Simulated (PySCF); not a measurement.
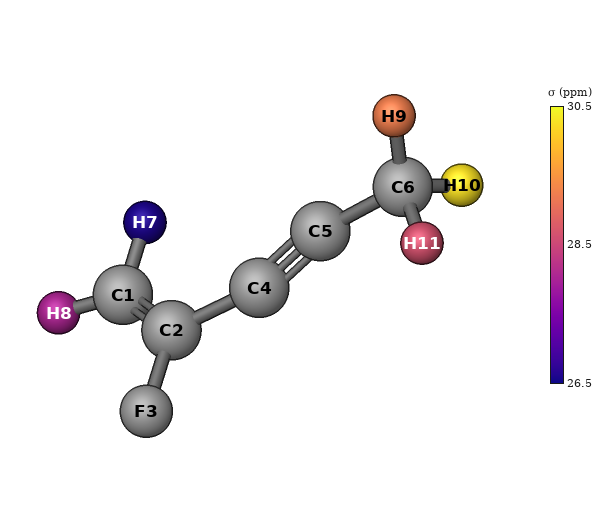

Atoms are coloured by their isotropic NMR shieldings (H only, the others grey). Geometry: a frame of a GFN2-xTB molecular-dynamics simulation, not a minimum. Level of theory: GIAO PBE0/pcSseg-1 NMR shielding, non-relativistic, gas phase (PySCF 2.14.0).

**Which H atom is the most shielded (lowest chemical shift)?**

H10 (30.27 ppm).

**Which H atom is the least shielded (highest chemical shift)?**

H7 (26.60 ppm).

**How wide is the range of H shifts?**

3.67 ppm.

Give the isotropic NMR shieldings of the H atoms atom by atom.

| atom | σ (ppm) |
| --- | --- |
| H7 | 26.60 |
| H8 | 28.05 |
| H9 | 29.24 |
| H10 | 30.27 |
| H11 | 28.67 |

Cost: the PBE0/pcSseg-1 NMR shielding run behind this (11 atoms in its input) needed 23 s (wall time) on one thread (processor not recorded).
